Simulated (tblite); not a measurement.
# CH4FNOSi (SMILES [H]/N=C(/O)[SiH2]F) at GFN2-xTB

Wanted: a structure relaxation of CH4FNOSi. Input form: a Python script.

The results are computed with tblite 0.8.0.

37 further runs of the same task are left out: 37 set aside as unsound or not needed.

## 1. Starting point

CH4FNOSi has 9 atoms, charge 0, and is taken as a singlet. As SMILES, `[H]/N=C(/O)[SiH2]F`. The shape is that of a GFN2-xTB optimisation. This is one conformer, not always the lowest. The run starts from this shape.

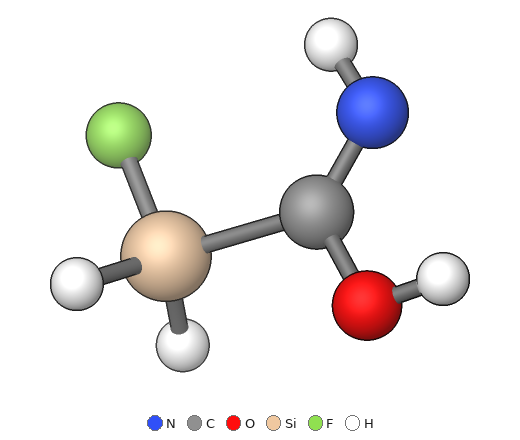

Viewed from a chosen angle; nitrogen blue, carbon grey, oxygen red, silicon light orange, fluorine green, hydrogen white.

## 2. A structure relaxation at GFN2-xTB

Contents of molecule.xyz:

```xyz
9
start geometry
N      1.073610     1.206780    -0.577780
C      0.647150     0.137400    -0.055990
O      1.551450    -0.743790     0.400250
Si    -1.135420    -0.487950     0.219410
F     -2.083050     0.670130    -0.385280
H      0.355470     1.841890    -0.905350
H      2.440080    -0.384870     0.241030
H     -1.399930    -1.676570    -0.571180
H     -1.449370    -0.563030     1.634900
```

Contents of job.py:

```python
# GFN2-xTB geometry optimisation
import json
import numpy as np
from tblite.interface import Calculator
from tblite.interface import symbols_to_numbers
from scipy.optimize import minimize

symbols = list(map(str, np.loadtxt("molecule.xyz", skiprows=2, usecols=0, dtype=str, ndmin=1)))
numbers = np.array(symbols_to_numbers(symbols))
positions = np.loadtxt("molecule.xyz", skiprows=2, usecols=(1, 2, 3), ndmin=2) / 0.52917721

calc = Calculator("GFN2-xTB", numbers, positions, charge=0, uhf=0)
calc.set("verbosity", 0)
calc.set("accuracy", 0.01)
last, frames, energies, grads = [None], [], [], []

def fun(x):
    calc.update(x.reshape(-1, 3))
    last[0] = calc.singlepoint(last[0])
    return float(last[0].get('energy')), last[0].get('gradient').ravel()

def show(x):
    e, g = fun(x)
    frames.append(x.reshape(-1, 3).tolist())
    energies.append(e)
    grads.append(g.reshape(-1, 3).tolist())
    print(f"{len(energies) - 1:4d} {e:16.9f} {np.abs(g).max():12.3e} {np.linalg.norm(g):12.3e}")

print("step      energy/Eh       max grad     grad norm")
show(positions.ravel())
opt = minimize(fun, positions.ravel(), jac=True, method="BFGS", callback=show, options={"gtol": 3e-05, "maxiter": 500})
print("converged:", opt.success, "-", opt.message)
fun(opt.x)
wfn = last[0]
final = opt.x.reshape(-1, 3)
print("final geometry (angstrom)")
for s, p in zip(symbols, final * 0.529177210903):
    print(f"{s:<2} {p[0]:12.6f} {p[1]:12.6f} {p[2]:12.6f}")
print(f"Energy: {wfn.get('energy') * 627.5095:.8f} kcal/mol")
eps = np.atleast_2d(wfn.get("orbital-energies")) * 27.211386
occ = np.atleast_2d(wfn.get("orbital-occupations"))
filled = occ.sum(axis=0) if eps.shape[0] == 1 else occ[0]
homo = np.nonzero(filled > 0.5)[0].max()
print("  MO   occupation   energy/eV")
for i in range(max(0, homo - 4), min(eps.shape[1], homo + 5)):
    print(f"{i + 1:4d} {filled[i]:10.4f} {eps[0, i]:12.4f}")
mu = wfn.get("dipole") * 2.541746
print(f"|mu|: {np.linalg.norm(mu):.4f} D, components " + " ".join(f"{c:.4f}" for c in mu))
q = wfn.get("charges")
print("Charges:", " ".join(f"{s}{i + 1}={c:+.4f}" for i, (s, c) in enumerate(zip(symbols, q))))
out = {k: np.asarray(wfn.get(k)).tolist() for k in ("energy", "gradient", "charges", "dipole", "orbital-energies", "orbital-occupations")}
out.update(symbols=symbols, positions=(positions * 0.529177210903).tolist(), final=final.tolist(), frames=frames, step_energies=energies, grads=grads, success=bool(opt.success))
json.dump(out, open("results.json", "w"))
```

Command:

```
$ python job.py
```

What it wrote:

```text
step      energy/Eh       max grad     grad norm
   0    -17.670684560    4.239e-04    8.329e-04
   1    -17.670684884    2.118e-04    4.529e-04
   2    -17.670685032    1.457e-04    3.032e-04
   3    -17.670685238    1.220e-04    2.554e-04
   4    -17.670685353    1.312e-04    2.609e-04
   5    -17.670685436    1.074e-04    2.126e-04
   6    -17.670685502    8.792e-05    1.726e-04
   7    -17.670685555    6.689e-05    1.666e-04
   8    -17.670685597    5.830e-05    1.515e-04
   9    -17.670685627    4.855e-05    1.250e-04
  10    -17.670685652    6.893e-05    1.152e-04
  11    -17.670685676    7.025e-05    1.168e-04
  12    -17.670685696    5.647e-05    1.005e-04
  13    -17.670685708    4.142e-05    7.505e-05
  14    -17.670685716    3.241e-05    6.734e-05
  15    -17.670685725    4.111e-05    7.122e-05
  16    -17.670685732    2.883e-05    6.352e-05
converged: True - Optimization terminated successfully.
final geometry (angstrom)
N      1.073471     1.206198    -0.576536
C      0.647240     0.136984    -0.054949
O      1.552695    -0.744093     0.400554
Si    -1.135688    -0.488163     0.219701
F     -2.083411     0.669891    -0.385287
H      0.356558     1.841681    -0.906463
H      2.440371    -0.383246     0.239552
H     -1.400832    -1.676139    -0.571645
H     -1.450414    -0.563123     1.635083
Energy: -11088.52316826 kcal/mol
  MO   occupation   energy/eV
  11     2.0000     -13.4474
  12     2.0000     -12.7374
  13     2.0000     -12.2665
  14     2.0000     -11.6984
  15     2.0000     -10.1944
  16     0.0000      -6.8142
  17     0.0000      -5.5373
  18     0.0000      -5.1266
  19     0.0000      -3.4840
|mu|: 1.6964 D, components 0.1978 -1.5028 0.7618
Charges: N1=-0.3722 C2=+0.1401 O3=-0.3901 Si4=+0.5324 F5=-0.2728 H6=+0.1468 H7=+0.3222 H8=-0.0531 H9=-0.0532
```

Run time: 1.7 s. Hardware: 1 thread of Intel Xeon at 2.50GHz (Skylake/Cascade Lake), shared host; peak memory 0.081 GiB.

Step by step:

```csv
step,energy from the first frame kept (eV),largest force (eV/Å)
0,0.0000,0.0246
1,0.0000,0.0150
2,0.0000,0.0105
3,0.0000,0.0079
4,0.0000,0.0087
5,0.0000,0.0059
6,0.0000,0.0052
7,0.0000,0.0042
8,0.0000,0.0047
9,0.0000,0.0032
10,0.0000,0.0037
11,0.0000,0.0037
12,0.0000,0.0033
13,0.0000,0.0027
14,0.0000,0.0017
15,0.0000,0.0021
16,0.0000,0.0015
```

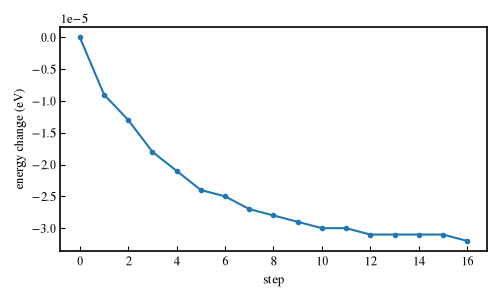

Energy along the run.

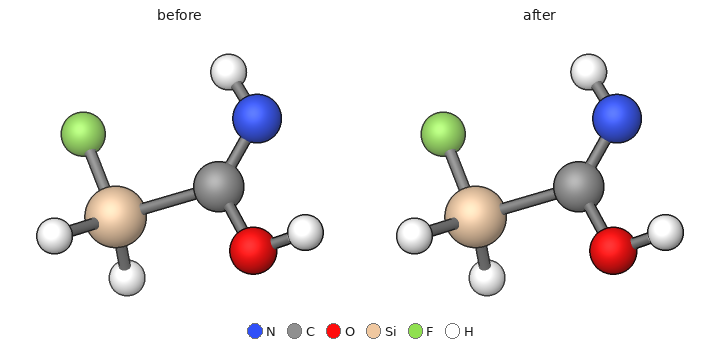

Before and after, at one scale.

After the run. Bond lengths: N1–C2 1.264 Å, C2–O3 1.343 Å, C2–Si4 1.909 Å, Si4–F5 1.614 Å, N1–H6 1.013 Å, O3–H7 0.972 Å, Si4–H8 1.452 Å, Si4–H9 1.452 Å. Some angles: N1–C2–O3 117.9°, N1–C2–Si4 130.6°, O3–C2–Si4 111.5°, C2–Si4–F5 105.0°, C2–N1–H6 115.2°, C2–O3–H7 108.4°, C2–Si4–H8 111.1°, C2–Si4–H9 111.1°, F5–Si4–H8 106.0°, F5–Si4–H9 106.0°.

## 3. What came out

At GFN2-xTB:

| quantity | value |
| --- | --- |
| total energy at the end | -17.67069 Eh |
| dipole moment | 1.70 D |
| HOMO energy | -10.19 eV |
| LUMO energy | -6.81 eV |
| HOMO–LUMO gap | 3.38 eV |

At the final geometry: Bond lengths: N1–C2 1.264 Å, C2–O3 1.343 Å, C2–Si4 1.909 Å, Si4–F5 1.614 Å, N1–H6 1.013 Å, O3–H7 0.972 Å, Si4–H8 1.452 Å, Si4–H9 1.452 Å. Some angles: N1–C2–O3 117.9°, N1–C2–Si4 130.6°, O3–C2–Si4 111.5°, C2–Si4–F5 105.0°, C2–N1–H6 115.2°, C2–O3–H7 108.4°, C2–Si4–H8 111.1°, C2–Si4–H9 111.1°, F5–Si4–H8 106.0°, F5–Si4–H9 106.0°. The optimisation took 16 steps and changed the energy by -0.000 eV.
